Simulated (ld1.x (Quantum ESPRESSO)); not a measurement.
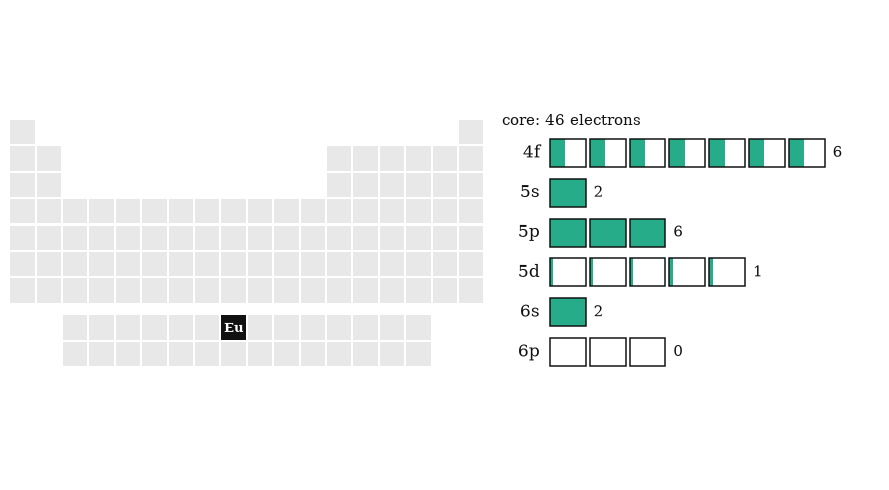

Fig. 1: Left, the place of europium in the periodic table; right, the valence shells of the reference configuration: a box for each of the 2l + 1 orbitals, shaded by the share of the shell that is filled, with the electron count at the right.

## Run report: Eu, pseudopotential generation

System: europium (Eu, Z = 63), core [Kr] 4d10, reference valence 4f6 5s2 5p6 5d1 6s2 6p0, valence charge 17.
Method: TM potential, PBE, scalar-relativistic, made with ld1.x (Quantum ESPRESSO) 7.5.

The input:
```
 &input
   title='Eu', zed=63., rel=1, dft='PBE', iswitch=3,
   config='[Xe] 4f6 5d1 6s2 6p0',
   nld=4, rlderiv=2.60, eminld=-6.0, emaxld=5.0, deld=0.02
 /
 &inputp
   pseudotype=2, tm=.true., lloc=2,
   nlcc=.true., new_core_ps=.true.,
   file_pseudopw='Eu.UPF', file_wfcaegen='ae.wfc', file_wfcncgen='nc.wfc', file_beta='beta', file_chi='chi'
 /
4
5S  1  0   2.00   0.00  2.40  2.40  0.0
5P  2  1   6.00   0.00  2.00  2.00  0.0
4F  4  3   6.00   0.00  1.25  1.25  0.0
5D  3  2   1.00   0.00  2.00  2.00  0.0
 &test
   configts(1)='4f6 5s2 5p6 5d1 6s2 6p0'
 /
```

Hardware: 1 CPU thread, shared host.

Run as:
```bash
ld1.x < Eu.in > Eu.out
```

Output:
```
     Program LD1 v.7.5
     --------------------------- All-electron run ----------------------------

     Eu
     scalar relativistic calculation

     atomic number is 63.00
     dft =PBE   lsd =0 sic =0 latt =0  beta=0.20 tr2=1.0E-14
     Exchange-correlation= PBE
                           (   1   4   3   4   0   0   0)
     mesh =1261 r(mesh) = 100.16965 a.u. xmin = -7.00 dx = 0.01250
     1 Ry =  13.60569312 eV, c = 137.03599908

     n l     nl                  e(Ry)          e(Ha)          e(eV)
     1 0     1S 1( 2.00)     -3555.6949     -1777.8475    -48377.6942
     2 0     2S 1( 2.00)      -584.3080      -292.1540     -7949.9155
     2 1     2P 1( 6.00)      -520.6097      -260.3048     -7083.2554
     3 0     3S 1( 2.00)      -129.0277       -64.5139     -1755.5119
     3 1     3P 1( 6.00)      -109.2084       -54.6042     -1485.8555
     4 0     4S 1( 2.00)       -26.0313       -13.0157      -354.1740
     4 1     4P 1( 6.00)       -19.5021        -9.7511      -265.3400
     3 2     3D 1(10.00)       -82.7226       -41.3613     -1125.4979
     5 0     5S 1( 2.00)        -3.5443        -1.7722       -48.2231
     5 1     5P 1( 6.00)        -1.9576        -0.9788       -26.6345
     4 2     4D 1(10.00)       -10.4058        -5.2029      -141.5784
     4 3     4F 1( 6.00)        -0.6147        -0.3073        -8.3633
     5 2     5D 1( 1.00)        -0.1940        -0.0970        -2.6390
     6 0     6S 1( 2.00)        -0.2984        -0.1492        -4.0594
     6 1     6P 1( 0.00)        -0.0981        -0.0490        -1.3343

     final scf error:  2.4E-15 reached in  33 iterations

     Etot =  -21687.884905 Ry,  -10843.942453 Ha, -295078.706505 eV

     Ekin =   23237.159284 Ry,   11618.579642 Ha,  316157.658275 eV
     Encl =  -52837.307666 Ry,  -26418.653833 Ha, -718888.193542 eV
     Eh   =    8395.562571 Ry,    4197.781286 Ha,  114227.447937 eV
     Exc  =    -483.299095 Ry,    -241.649548 Ha,   -6575.619174 eV

     normalization and overlap integrals

     s(1S/1S) =  1.000000  <r> =   0.0223  <r2> =    0.0007  r(max) =   0.0142
     s(2S/2S) =  1.000000  <r> =   0.0951  <r2> =    0.0107  r(max) =   0.0806
     s(2P/2P) =  1.000000  <r> =   0.0839  <r2> =    0.0086  r(max) =   0.0652
     s(3S/3S) =  1.000000  <r> =   0.2496  <r2> =    0.0712  r(max) =   0.2275
     s(3P/3P) =  1.000000  <r> =   0.2480  <r2> =    0.0713  r(max) =   0.2247
     s(4S/4S) =  1.000000  <r> =   0.5653  <r2> =    0.3605  r(max) =   0.5256
     s(4P/4P) =  1.000000  <r> =   0.5982  <r2> =    0.4069  r(max) =   0.5526
     s(3D/3D) =  1.000000  <r> =   0.2260  <r2> =    0.0600  r(max) =   0.1839
     s(5S/5S) =  1.000000  <r> =   1.3592  <r2> =    2.0776  r(max) =   1.2145
     s(5P/5P) =  1.000000  <r> =   1.5890  <r2> =    2.8687  r(max) =   1.3763
     s(4D/4D) =  1.000000  <r> =   0.6513  <r2> =    0.4919  r(max) =   0.5737
     s(4F/4F) =  1.000000  <r> =   0.8939  <r2> =    1.0538  r(max) =   0.5882
     s(5D/5D) =  1.000000  <r> =   2.8517  <r2> =   10.0548  r(max) =   1.9776
     s(6S/6S) =  1.000000  <r> =   4.0441  <r2> =   18.5864  r(max) =   3.4276
     s(6P/6P) =  1.000000  <r> =   5.6815  <r2> =   37.2585  r(max) =   4.6268

     ------------------------ End of All-electron run ------------------------

     --------------------- Generating NC pseudopotential ---------------------

      Generating local pot.: lloc=2, matching radius rcloc =   2.0000

      Computing core charge for nlcc:

       r > 0.88 : true rho core
      Core charge pseudized with two Bessel functions
      Integrated core pseudo-charge :  27.24

      Wfc   5S  rcut= 2.415  Using Troullier-Martins method

      Wfc   5P  rcut= 1.978  Using Troullier-Martins method

      Wfc   4F  rcut= 1.261  Using Troullier-Martins method

     ------------------- End of pseudopotential generation -------------------

     --------------------------- All-electron run ----------------------------

     Eu
     scalar relativistic calculation

     atomic number is 63.00
     dft =PBE   lsd =0 sic =0 latt =0  beta=0.20 tr2=1.0E-14
     Exchange-correlation= PBE
                           (   1   4   3   4   0   0   0)
     mesh =1261 r(mesh) = 100.16965 a.u. xmin = -7.00 dx = 0.01250
     1 Ry =  13.60569312 eV, c = 137.03599908

     n l     nl                  e(Ry)          e(Ha)          e(eV)
     1 0     1S 1( 2.00)     -3555.6949     -1777.8475    -48377.6942
     2 0     2S 1( 2.00)      -584.3080      -292.1540     -7949.9155
     2 1     2P 1( 6.00)      -520.6097      -260.3048     -7083.2554
     3 0     3S 1( 2.00)      -129.0277       -64.5139     -1755.5119
     3 1     3P 1( 6.00)      -109.2084       -54.6042     -1485.8555
     4 0     4S 1( 2.00)       -26.0313       -13.0157      -354.1740
     4 1     4P 1( 6.00)       -19.5021        -9.7511      -265.3400
     3 2     3D 1(10.00)       -82.7226       -41.3613     -1125.4979
     5 0     5S 1( 2.00)        -3.5443        -1.7722       -48.2231
     5 1     5P 1( 6.00)        -1.9576        -0.9788       -26.6345
     4 2     4D 1(10.00)       -10.4058        -5.2029      -141.5784
     4 3     4F 1( 6.00)        -0.6147        -0.3073        -8.3633
     5 2     5D 1( 1.00)        -0.1940        -0.0970        -2.6390
     6 0     6S 1( 2.00)        -0.2984        -0.1492        -4.0594
     6 1     6P 1( 0.00)        -0.0981        -0.0490        -1.3343

     final scf error:  2.4E-15 reached in  33 iterations

     Etot =  -21687.884905 Ry,  -10843.942453 Ha, -295078.706505 eV

     Ekin =   23237.159284 Ry,   11618.579642 Ha,  316157.658275 eV
     Encl =  -52837.307666 Ry,  -26418.653833 Ha, -718888.193542 eV
     Eh   =    8395.562571 Ry,    4197.781286 Ha,  114227.447937 eV
     Exc  =    -483.299095 Ry,    -241.649548 Ha,   -6575.619174 eV

     normalization and overlap integrals

     s(1S/1S) =  1.000000  <r> =   0.0223  <r2> =    0.0007  r(max) =   0.0142
     s(2S/2S) =  1.000000  <r> =   0.0951  <r2> =    0.0107  r(max) =   0.0806
     s(2P/2P) =  1.000000  <r> =   0.0839  <r2> =    0.0086  r(max) =   0.0652
     s(3S/3S) =  1.000000  <r> =   0.2496  <r2> =    0.0712  r(max) =   0.2275
     s(3P/3P) =  1.000000  <r> =   0.2480  <r2> =    0.0713  r(max) =   0.2247
     s(4S/4S) =  1.000000  <r> =   0.5653  <r2> =    0.3605  r(max) =   0.5256
     s(4P/4P) =  1.000000  <r> =   0.5982  <r2> =    0.4069  r(max) =   0.5526
     s(3D/3D) =  1.000000  <r> =   0.2260  <r2> =    0.0600  r(max) =   0.1839
     s(5S/5S) =  1.000000  <r> =   1.3592  <r2> =    2.0776  r(max) =   1.2145
     s(5P/5P) =  1.000000  <r> =   1.5890  <r2> =    2.8687  r(max) =   1.3763
     s(4D/4D) =  1.000000  <r> =   0.6513  <r2> =    0.4919  r(max) =   0.5737
     s(4F/4F) =  1.000000  <r> =   0.8939  <r2> =    1.0538  r(max) =   0.5882
     s(5D/5D) =  1.000000  <r> =   2.8517  <r2> =   10.0548  r(max) =   1.9776
     s(6S/6S) =  1.000000  <r> =   4.0441  <r2> =   18.5864  r(max) =   3.4276
     s(6P/6P) =  1.000000  <r> =   5.6815  <r2> =   37.2585  r(max) =   4.6268

     ------------------------ End of All-electron run ------------------------

     Computing logarithmic derivative in   2.58735

 %%%%%%%%%%%%%%%%%%%%%%%%%%%%%%%%%%%%%%%%%%%%%%%%%%%%%%%%%%%%%%%%%%%%%%%%%%%%%%
     Error in routine run_pseudo (1):
     Errors in PS-KS equation
 %%%%%%%%%%%%%%%%%%%%%%%%%%%%%%%%%%%%%%%%%%%%%%%%%%%%%%%%%%%%%%%%%%%%%%%%%%%%%%

     stopping ...
```

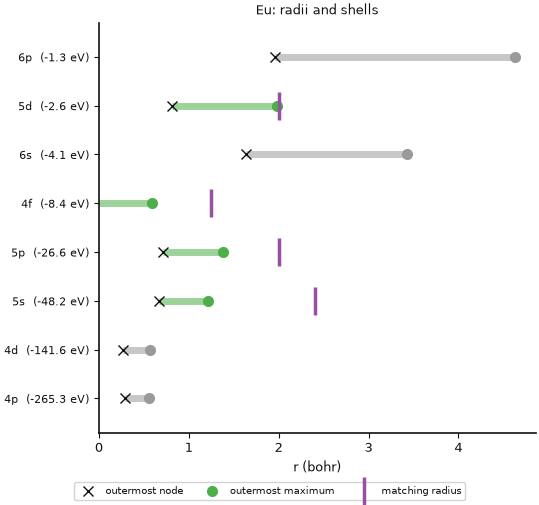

Fig. 2: Outer shells of the all-electron reference atom: each bar runs from the outermost node (or the nucleus) to the outermost maximum of u(r); the tick is the radius chosen for the pseudo-wave. Shells without a tick have no pseudo-wave of their own. Levels, nodes and maxima are from ld1.x, scalar-relativistic.

- Radii against the shells: 5s: 2.40 bohr, outside the maximum; 5p: 2.00 bohr, outside the maximum; 4f: 1.25 bohr, outside the maximum; 5d: 2.00 bohr, outside the maximum.

What the run reported:

- outcome: ended with an error
- wall time: 0.6 s

Diagnosis:

The generator stopped with the message “run_pseudo: Errors in PS-KS equation”. In words: the pseudo-atom solver did not find the valence states with the expected number of nodes, which is the usual sign of a ghost state.
